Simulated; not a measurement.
# CaSi2N3: a trial structure relaxed, part 3 of 4

Aim: relax a trial structure of CaSi2N3 and see where it ends.

DFT PBE, scalar-relativistic, plane waves, PAW.

## 6. Final relaxation

The end of the coarse run is made exact in the group found at a tolerance of 0.06 Å and reduced to its primitive cell.

input.yaml reads:

```yaml
crystal:
  lattice:
    - [4.4434640559, 0.0, 0.0]
    - [-2.2217320279, 3.8481527532, 0.0]
    - [0.0, 0.0, 8.4919390182]
  atoms:
    - { symbol: Ca, position: [0.0, 0.0, 0.5] }
    - { symbol: Si, position: [0.0, 0.0, 0.1331886583] }
    - { symbol: Si, position: [0.0, 0.0, 0.8668113417] }
    - { symbol: "N", position: [0.5, 0.0, 0.5], spin: 0.55 }
    - { symbol: "N", position: [0.0, 0.5, 0.5], spin: 0.55 }
    - { symbol: "N", position: [0.5, 0.5, 0.5], spin: 0.55 }
basis:
  ecutwfc: 420
kpoints:
  mp_grid: { grid: [12, 12, 6] }
hamiltonian:
  xc: pbe
scf:
  occupations: { method: gaussian, width: 0.1 }
output:
  forces: true
  stress: true
  eigenvalues: true
  populations: true
  write_density: true
  write_potential: true
  elf: true
  volumetric_format: npy
magnetization:
  spin_polarized: true
relax:
  adjacent_minimum: "off"
  f_tol: 0.01
  max_steps: 80
  cell: { stress_tol: 0.05 }
```

The run is started by

```bash
$ dft run input.yaml --threads 1 --pin off --max-ram 2560MiB --backend cpu --events-out ev --progress --plain --runs-dir out
```

The program printed:

```text
Warning: RAYON_NUM_THREADS=1 ignored (pool sized by the plan → 1); use --threads N
Engine: dft, aarch64-unknown-linux-gnu
Pseudopotentials: kind: paw
Pseudopotential: Ca, paw, valence charge 10, recommended cutoff 420 eV (normal), Ca.paw
Pseudopotential: Si, paw, valence charge 4, recommended cutoff 420 eV (normal), Si.paw
Pseudopotential: N, paw, valence charge 5, recommended cutoff 420 eV (normal), N.paw
Functional definition: PBE
  parameter kappa = 0.804
  parameter beta = 0.06672455060314922
  exchange = pbe_x(kappa = kappa, mu = beta*pi^2/3)
  correlation = pbe_c(beta = beta)
Crystal: 6 atoms, lattice volume = 145.205 Å³
Basis set: ecut = 420 eV, 2855 PW (Γ), exchange–correlation on 60×60×120 points (8 copies of the dense FFT grid, shifted against one another)
Bands: 24, of which v1, the nominal top of the filled ones, is band 17 counted from 1 (16 counted from 0)
Symmetry: 24 space group operations
Space group: P6/mmm (ITA 191), of the structure as read, at distance tolerance 5.3e-5 Å
Magnetic group: BNS 191.233 (UNI 1463), of the structure as read, at distance tolerance 5.3e-5 Å
k-points: 76 of 864
Non-local potential: Ca, projectors of the file, l = 0: 3, l = 1: 2, l = 2: 2
Non-local potential: Si, projectors of the file, l = 0: 2, l = 1: 2, l = 2: 2
Non-local potential: N, projectors of the file, l = 0: 2, l = 1: 2, l = 2: 1
PAW form: soft (Blöchl's): semilocal exchange-correlation on the pseudo side does not see the compensation charge
PAW one-centre angular grid: Ca, 110 points (default); XC on 64 Gauss nodes
PAW one-centre angular grid: Si, 110 points (default); XC on 64 Gauss nodes
PAW one-centre angular grid: N, 110 points (default); XC on 64 Gauss nodes
Initial density: superposition of atomic densities (chi_scale 0.1, normalization cell, long waves kept (reshape's long-wave potential 0.68 eV rms))
Starting moments: Σ|m| = 1.65 μB on 3 of 6 sites
Initial wavefunctions: pseudopotential atomic-orbital guess
Functional: x = pbe(κ = 0.804, μ = 0.2195149727645171), c = pbe(β = 0.06672455060314922)
SCF iter   1: F=—  HF=-4231.441536 eV  |F-HF|=—  |Δ(HF+E_count)|=         —  Δρ=5.44e-2 (↑5.44e-2 ↓4.16e-2)  dr2=2.88e1  dr2_m=1.08e-1  M=0.872 μB ∫|m|=0.901 μB  β_m=0.30  ethr=3.10e-3  ⟨swp⟩=11.4  Hψ=24106  notcnv=0
preconditioner: auto → Kerker (q_TF=auto, 2.131 Å⁻¹)  [metal: Δε(μ)=0.001 eV  Ē_g=7.068 eV  σ=0.100 eV  W_gap=0.00  n_scr=22 (ndim 8)  ℏωp=15.4 eV  f_vac=0.000  D(μ)=4.12/eV (n_scr^D=36)]
spin=Collinear: Kerker preconditioning applied to the charge; magnetization (m = ρ↑ − ρ↓) channel mixes plain (no charge-response kernel on spin).
SCF iter   2: F=—  HF=-4228.240649 eV  |F-HF|=—  |Δ(HF+E_count)|=    3.20e0  Δρ=2.59e-2 (↑2.59e-2 ↓2.25e-2)  dr2=5.66e0  dr2_m=7.26e-2  M=1.114 μB ∫|m|=1.199 μB  β_m=0.30  ethr=3.10e-3  ⟨swp⟩=3.0  Hψ=8749  notcnv=0  defer=239
SCF iter   3: F=—  HF=-4227.574175 eV  |F-HF|=—  |Δ(HF+E_count)|=   6.66e-1  Δρ=1.76e-2 (↑1.76e-2 ↓1.39e-2)  dr2=2.22e0  dr2_m=3.40e-2  M=1.179 μB ∫|m|=1.264 μB  β_m=0.30  ethr=3.10e-3  ⟨swp⟩=2.2  Hψ=5662  notcnv=0  defer=219
SCF iter   4: F=—  HF=-4226.903904 eV  |F-HF|=—  |Δ(HF+E_count)|=   6.70e-1  Δρ=8.86e-3 (↑8.86e-3 ↓6.56e-3)  dr2=1.72e-1  dr2_m=3.48e-2  M=1.376 μB ∫|m|=1.451 μB  β_m=1.00  ethr=3.10e-3  ⟨swp⟩=2.7  Hψ=7165  notcnv=0  defer=209
SCF iter   5: F=—  HF=-4226.897251 eV  |F-HF|=—  |Δ(HF+E_count)|=   6.65e-3  Δρ=6.97e-3 (↑6.97e-3 ↓4.61e-3)  dr2=7.10e-2  dr2_m=2.87e-2  M=1.596 μB ∫|m|=1.715 μB  β_m=1.00  ethr=5.20e-4  ⟨swp⟩=2.6  Hψ=7212  notcnv=0  defer=197
SCF iter   6: F=—  HF=-4226.916367 eV  |F-HF|=—  |Δ(HF+E_count)|=   1.91e-2  Δρ=3.75e-3 (↑2.66e-3 ↓3.75e-3)  dr2=1.23e-2  dr2_m=1.18e-2  M=1.761 μB ∫|m|=1.884 μB  β_m=1.00  ethr=2.15e-4  ⟨swp⟩=2.4  Hψ=5893  notcnv=0  defer=197
SCF iter   7: F=—  HF=-4226.934855 eV  |F-HF|=—  |Δ(HF+E_count)|=   1.85e-2  Δρ=2.25e-3 (↑1.98e-3 ↓2.25e-3)  dr2=5.23e-3  dr2_m=5.08e-3  M=1.877 μB ∫|m|=1.988 μB  β_m=1.00  ethr=3.71e-5  ⟨swp⟩=2.0  Hψ=5287  notcnv=0  defer=195
SCF iter   8: F=—  HF=-4226.947612 eV  |F-HF|=—  |Δ(HF+E_count)|=   1.28e-2  Δρ=1.33e-3 (↑1.33e-3 ↓1.19e-3)  dr2=1.16e-3  dr2_m=1.82e-3  M=1.952 μB ∫|m|=2.044 μB  β_m=0.30  ethr=1.59e-5  ⟨swp⟩=2.0  Hψ=6016  notcnv=0  defer=195
Mixer restart at iter 8: flushing history
spin-set hold released at iteration 8 (site moments contracting): the magnetisation degrees of freedom join the quasi-Newton model from the next iteration; the mixer history was flushed
SCF iter   9: F=—  HF=-4226.955697 eV  |F-HF|=—  |Δ(HF+E_count)|=   8.09e-3  Δρ=1.19e-3 (↑1.19e-3 ↓1.17e-3)  dr2=1.19e-3  dr2_m=1.68e-3  M=1.974 μB ∫|m|=2.058 μB  β_m=0.64  ethr=3.52e-6  ⟨swp⟩=2.2  Hψ=4650  notcnv=0  defer=195
SCF iter  10: F=—  HF=-4226.966188 eV  |F-HF|=—  |Δ(HF+E_count)|=   1.05e-2  Δρ=7.72e-4 (↑7.72e-4 ↓4.32e-4)  dr2=3.03e-4  dr2_m=4.50e-4  M=2.051 μB ∫|m|=2.106 μB  β_m=0.82  ethr=3.52e-6  ⟨swp⟩=2.0  Hψ=5624  notcnv=0  defer=195
SCF iter  11: F=—  HF=-4226.966707 eV  |F-HF|=—  |Δ(HF+E_count)|=   5.19e-4  Δρ=4.37e-4 (↑2.03e-4 ↓4.37e-4)  dr2=1.38e-3  dr2_m=8.32e-5  M=2.084 μB ∫|m|=2.130 μB  β_m=0.84  ethr=9.20e-7  ⟨swp⟩=2.0  Hψ=5585  notcnv=0  defer=195
SCF iter  12: F=—  HF=-4226.966728 eV  |F-HF|=—  |Δ(HF+E_count)|=   2.09e-5  Δρ=6.91e-5 (↑6.91e-5 ↓4.55e-5)  dr2=4.11e-5  dr2_m=2.79e-6  M=2.099 μB ∫|m|=2.138 μB  β_m=0.92  ethr=9.20e-7  ⟨swp⟩=2.1  Hψ=5253  notcnv=0  defer=195
SCF iter  13: F=—  HF=-4226.966793 eV  |F-HF|=—  |Δ(HF+E_count)|=   6.49e-5  Δρ=3.30e-5 (↑3.30e-5 ↓2.11e-5)  dr2=9.47e-6  dr2_m=5.68e-7  M=2.102 μB ∫|m|=2.139 μB  β_m=0.96  ethr=1.24e-7  ⟨swp⟩=1.9  Hψ=4163  notcnv=0  defer=195
SCF iter  14: F=—  HF=-4226.966797 eV  |F-HF|=—  |Δ(HF+E_count)|=   4.18e-6  Δρ=4.47e-6 (↑4.30e-6 ↓4.47e-6)  dr2=2.21e-7  dr2_m=5.99e-9  M=2.105 μB ∫|m|=2.139 μB  β_m=0.98  ethr=2.87e-8  ⟨swp⟩=2.0  Hψ=4820  notcnv=0  defer=195
iter 15 did not close the SCF: its close was put off until two iterations running show no level that it waits for move by more than its bar (scf_convergence_deferred on its scf_iter line)
SCF iter  15: F=-4226.966797 eV  HF=-4226.966797 eV  |F-HF|=1.61e-8  |Δ(HF+E_count)|=   2.01e-7  Δρ=1.68e-6 (↑1.68e-6 ↓1.59e-6)  dr2=2.76e-8  dr2_m=1.06e-9  M=2.105 μB ∫|m|=2.139 μB  β_m=0.99  ethr=3.03e-10  ⟨swp⟩=14.6  Hψ=28292  notcnv=0
iter 16 did not close the SCF: its close was put off until two iterations running show no level that it waits for move by more than its bar (scf_convergence_deferred on its scf_iter line)
SCF iter  16: F=-4226.966797 eV  HF=-4226.966797 eV  |F-HF|=1.70e-9  |Δ(HF+E_count)|=   2.34e-8  Δρ=8.95e-7 (↑8.95e-7 ↓7.13e-7)  dr2=4.99e-9  dr2_m=4.38e-10  M=2.106 μB ∫|m|=2.139 μB  β_m=1.00  ethr=8.37e-11  ⟨swp⟩=5.1  Hψ=18672  notcnv=0
SCF iter  17: F=-4226.966797 eV  HF=-4226.966797 eV  |F-HF|=1.24e-10  |Δ(HF+E_count)|=   2.35e-9  Δρ=2.44e-7 (↑2.44e-7 ↓2.36e-7)  dr2=4.07e-10  dr2_m=4.87e-11  M=2.105 μB ∫|m|=2.139 μB  ethr=1.51e-11  ⟨swp⟩=4.8  Hψ=16995  notcnv=0
SCF 1 converged in 17 iterations: F = -4226.966797 eV  dr2 = 4.07e-10
relax step   1: F+E_penalty+E_count = -4226.96679720 eV  Δ(F+E_penalty+E_count) = +0.000e0 eV  max|allowed force component| = 2.889e-2 eV/Å  Δτ_max = 0.0000 Å  P = +0.625 GPa  Ω = 145.205 Å³  (17 SCF iters, dr2 threshold 1.00e-7 eV, accepted)
[... 16 lines left out ...]
relax step   2: F+E_penalty+E_count = -4226.97173439 eV  Δ(F+E_penalty+E_count) = -4.937e-3 eV  max|allowed force component| = 1.141e-1 eV/Å  Δτ_max = 0.0251 Å  P = +0.147 GPa  Ω = 149.274 Å³  energy of the carried Pulay correction = -4.777e-3 eV  (7 SCF iters, dr2 threshold 6.00e-7 eV, accepted)
[... 10 lines left out ...]
relax step   3: F+E_penalty+E_count = -4226.97223719 eV  Δ(F+E_penalty+E_count) = -5.028e-4 eV  max|allowed force component| = 2.159e-2 eV/Å  Δτ_max = 0.0045 Å  P = +0.032 GPa  Ω = 149.402 Å³  energy of the carried Pulay correction = -4.926e-3 eV  (5 SCF iters, dr2 threshold 6.00e-7 eV, accepted)
[... 10 lines left out ...]
relax step   4: F+E_penalty+E_count = -4226.97220954 eV  Δ(F+E_penalty+E_count) = +2.765e-5 eV  max|allowed force component| = 1.027e-4 eV/Å  Δτ_max = 0.0010 Å  P = +0.001 GPa  Ω = 149.449 Å³  energy of the carried Pulay correction = -4.980e-3 eV  (5 SCF iters, dr2 threshold 2.91e-8 eV, accepted)
[... 12 lines left out ...]
relax step   5: F+E_penalty+E_count = -4226.97867658 eV  Δ(F+E_penalty+E_count) = -6.467e-3 eV  max|allowed force component| = 1.677e-4 eV/Å  Δτ_max = 0.0000 Å  P = +0.067 GPa  Ω = 149.449 Å³  stress off target by 1.27e-1 GPa  SCF on the basis re-selected at this cell (its energy is not comparable with the rows above)  (7 SCF iters)
[... 14 lines left out ...]
relax step   6: F+E_penalty+E_count = -4226.97805048 eV  Δ(F+E_penalty+E_count) = +6.261e-4 eV  max|allowed force component| = 3.360e-4 eV/Å  Δτ_max = 0.0038 Å  P = -0.006 GPa  Ω = 150.150 Å³  energy of the carried Pulay correction = -8.722e-4 eV  (7 SCF iters, dr2 threshold 4.02e-8 eV, accepted)
[... 12 lines left out ...]
relax step   7: F+E_penalty+E_count = -4226.97894542 eV  Δ(F+E_penalty+E_count) = -8.949e-4 eV  max|allowed force component| = 3.477e-4 eV/Å  Δτ_max = 0.0000 Å  P = -0.001 GPa  Ω = 150.150 Å³  stress off target by 1.14e-2 GPa  SCF on the basis re-selected at this cell (its energy is not comparable with the rows above)  (7 SCF iters)
basis re-selected at this cell: Δ(F+E_penalty+E_count) = -8.949e-4 eV, ΔP = +0.004 GPa vs the last step (what re-selecting the basis moved, of the pressure what is left beyond the Pulay correction that the steps carried, after the strain that the cell walked since its last selection, with what the two solves' SCF thresholds leave and, on support functions, any second-order correction that the steps lacked; it is no measure of the basis error at this ecutwfc). This SCF's stress stands 1.14e-2 GPa from its target on what of the cell is left free (relax.cell.stress_tol is 5.00e-2 GPa) and its largest allowed force component is 3.48e-4 eV/Å (relax.f_tol is 1.00e-2 eV/Å): within both
SCF converged after 7 iterations
Magnetization: 2.1853 μB (17.5927 up, 15.4073 down)
Absolute magnetization: 2.2059 μB (∫|ρ↑−ρ↓|, with the PAW one-centre terms)
Spin contamination: 0.1085 ħ² per cell (⟨S²⟩ above its minimum at these occupations)
Per-site moments (μB) at R_I (Å): [(0.013730438730705162, 0.9195296808906669), (0.007304289352992884, 0.938661612381521), (0.007304289352992903, 0.938661612381521), (0.60454063229401, 0.9195296808906671), (0.60454063229401, 0.9195296808906669), (0.6045406322940103, 0.9195296808906671)]
Free energy (F): -4226.978945 eV
Harris-Foulkes:  -4226.978945 eV  (|F-HF|=9.09e-13)
Internal energy: -4226.959957 eV  (E = F + TS)
E sigma→0 (E₀):  -4226.969451 eV
Entropy (-TS):   -0.018989 eV (-3.165 meV/atom)
Fermi energy:    1.601799 eV
--- Per-component energies (eV) ---
  E_band       = -256.923579
  E_kinetic    = 716.166416
  E_local      = -3350.815933  (includes V_loc(G=0)·N_el)
  E_nonlocal   = 259.337807
  E_hartree    = 1357.772994
  E_xc         = -415.677552
  E_vxc        = -476.793241  (∫ρ·V_xc dr)
  E_paw        = -2259.769173  (= ΣΔE_a)
  E_vpaw       = -120.364971  (= ΣTr[D̂ρ^β])
  E_aug_tail   = 0.000248  (compensation charges beyond the density's cutoff)
  E_ewald      = -533.974764
  E_smearing   = -0.018989  (= −TS)
  E_closure    = 0.000000  (closes the sum)
  Σ components = -4226.978945   (vs F -4226.978945, Δ=0.00e0)
--- Forces (eV/Å), atoms counted from 1 ---
  atom   1  Ca     0.00000000     0.00000000     0.00000000
  atom   2  Si     0.00000000    -0.00000000     0.00034770
  atom   3  Si    -0.00000000     0.00000000    -0.00034770
  atom   4  N      0.00000000    -0.00000000     0.00000000
  atom   5  N      0.00000000     0.00000000     0.00000000
  atom   6  N      0.00000000    -0.00000000     0.00000000
  max |Σ_I F_I| component: 2.31e-18 eV/Å
--- Stress (GPa, compression-positive) ---
       -0.007619      -0.000000      -0.000000
        0.000000      -0.007619      -0.000000
       -0.000000      -0.000000       0.011355
  P = ⅓ Tr σ = -0.0013 GPa (-0.013 kbar)
--- Band table (eV; the first three rows and the last of 152) ---
  k-point 0 ↑: bands = ["-35.8995", "-17.2688", "-17.2688", "-17.1064", "-13.6346", "-9.9944", "-9.9944", "-6.5853", "-3.5415", "-3.2336", "-1.2838", "-0.6606", "-0.6606", "0.6059", "1.1732", "1.1732", "2.4494", "2.4494", "3.2422", "4.9151", "4.9151", "5.1551", "5.1551", "6.1629"]
  k-point 1 ↑: bands = ["-35.8995", "-17.2688", "-17.2688", "-17.1064", "-13.6346", "-9.9944", "-9.9944", "-6.5852", "-3.5416", "-3.2057", "-1.4105", "-0.6605", "-0.6605", "0.7832", "1.1732", "1.1732", "2.4428", "2.4428", "3.2422", "4.9498", "4.9498", "5.1565", "5.1565", "6.1390"]
  k-point 2 ↑: bands = ["-35.8995", "-17.2688", "-17.2688", "-17.1065", "-13.6345", "-9.9944", "-9.9944", "-6.5849", "-3.5416", "-3.1433", "-1.6337", "-0.6601", "-0.6601", "1.1201", "1.1733", "1.1733", "2.4300", "2.4300", "3.2423", "5.0207", "5.0207", "5.1620", "5.1620", "5.7735"]
  k-point 75 ↓: bands = ["-35.8755", "-17.4968", "-17.4968", "-17.0846", "-10.5333", "-10.5333", "-8.9776", "-6.1233", "-2.5482", "-0.4594", "-0.4594", "-0.1311", "0.3563", "0.3563", "1.2174", "1.2729", "1.2729", "2.5493", "2.5493", "3.1250", "3.4199", "3.4199", "4.3031", "6.1235"]
--- Relaxed structure (5 steps of the walk, 5 accepted, 2 SCFs on fresh bases) ---
  F+E_penalty+E_count = -4226.97894542 eV   max|allowed force component| = 3.477e-4 eV/Å   (the final SCF, on the basis selected at the relaxed cell)
  cell:  # Å, volume = 150.1504 Å³
    - [4.458325725530509, -2.8963972417737836e-11, 3.470054317541721e-33]
    - [-2.22916286274017, 3.8610233366695907, -1.735027158751337e-33]
    - [6.631648030397997e-33, 0.0, 8.72272422946627]
  atoms:
    - { symbol: Ca, position: [2.9790336044662717e-35, -7.841748502402054e-36, 0.4999999999999999] }
    - { symbol: Si, position: [-4.239341485824495e-34, -4.1207193658251194e-35, 0.13043765014696088] }
    - { symbol: Si, position: [3.3434887675806995e-34, 1.1727867082155314e-34, 0.869562349853039] }
    - { symbol: N, position: [0.5, 8.077935669463161e-28, 0.4999999999999999] }
    - { symbol: N, position: [-7.437374968417938e-34, 0.4999999999999999, 0.4999999999999999] }
    - { symbol: N, position: [0.4999999999999999, 0.49999999999999983, 0.4999999999999999] }
--- Löwdin populations: 6 sites ---
  site symbol       q [e]    m [muB]
     0     Ca      8.3156     0.0072
     1     Si      3.9630     0.0048
     2     Si      3.9630     0.0048
     3      N      5.4617     0.7252
     4      N      5.4617     0.7252
     5      N      5.4617     0.7252
  spilling = 0.011312 (of n_electrons = 33.000000)
```

Wall time 4.6 min (1 thread of Arm Neoverse V1, shared host); peak memory 0.67 GiB.

Step by step:

```
step  energy from step 1 (eV/cell)  largest force component (eV/Å)  pressure (GPa)  volume (Å³)
   1                        0.0000                          0.0289            0.62       145.20
   2                       -0.0049                          0.1141            0.15       149.27
   3                       -0.0054                          0.0216            0.03       149.40
   4                       -0.0054                          0.0001            0.00       149.45
   5                       -0.0119                          0.0002            0.07       149.45
   6                       -0.0113                          0.0003           -0.01       150.15
   7                       -0.0121                          0.0003            0.00       150.15
```

Step 1 is the start. Steps 5, 7 each repeat the geometry before them on a plane-wave basis chosen anew, so the energy can jump there without any move.

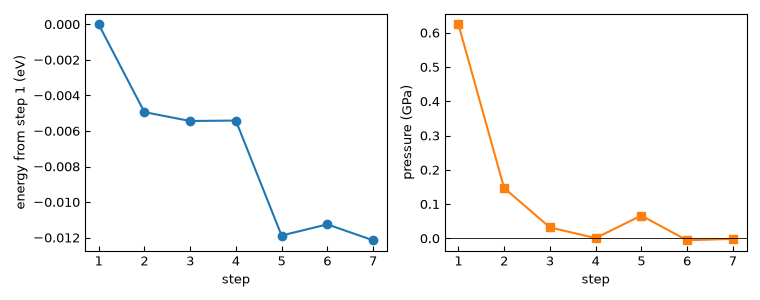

Energy and pressure along the relaxation.

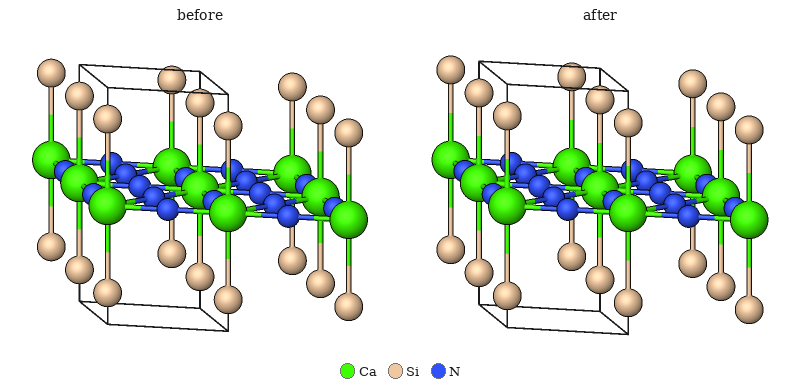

Before and after, at one scale.

|  | before | after | change |
| --- | --- | --- | --- |
| a (Å) | 4.443 | 4.458 | +0.3 % |
| b (Å) | 4.443 | 4.458 | +0.3 % |
| c (Å) | 8.492 | 8.723 | +2.7 % |
| volume (Å³/atom) | 24.20 | 25.03 | +3.4 % |
| shortest distance (Å) | 2.222 | 2.229 | +0.3 % |
| space group (0.01 Å) | P6/mmm | P6/mmm | same |

The run keeps the 24 symmetry operations of the start, so it could not have lowered the symmetry.

By site:

```tsv
atom	moment in the atom's sphere (μB)	Löwdin electrons
Ca1	0.01	8.32
Si2	0.01	3.96
Si3	0.01	3.96
N4	0.60	5.46
N5	0.60	5.46
N6	0.60	5.46
```

The Löwdin counts miss 0.37 of the 33 electrons, which the atomic orbitals do not span, so they are no charges.

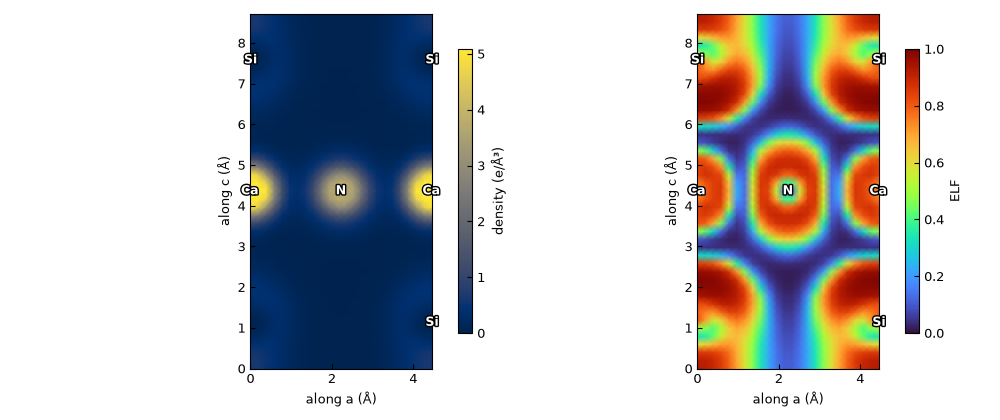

Density (left) and ELF (right) in a lattice plane of the grid's cell (edges 4.46 and 8.72 Å, at 0.000 of the third edge), which holds Ca and Si and N. Only atoms in the plane are labelled; the density scale stops at 5.09 e/Å³. Both are smooth fields of the valence electrons: close to the nuclei they are not physical.

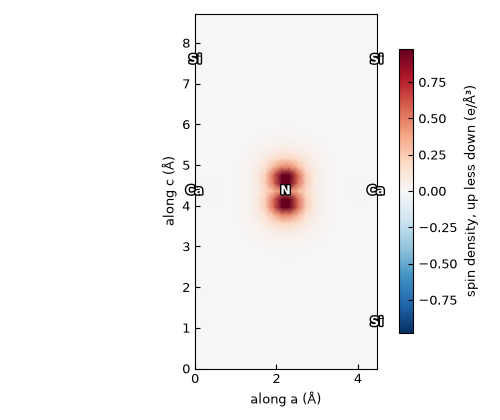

Spin density in a lattice plane of the grid's cell (edges 4.46 and 8.72 Å, at 0.000 of the third edge), which holds Ca and Si and N.

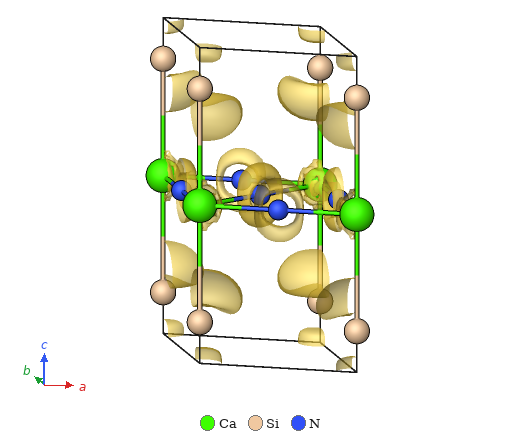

Surface of ELF = 0.85, drawn in one cell.

The highest ELF values outside the cores: 0.99 on the Si–Ca line, 1.0 Å from Si; 0.92 on the Si–Si line, 1.1 Å from Si; 0.90 beside N, off the lines to its neighbours, 0.7 Å from N.

[end of part 3 of 4]
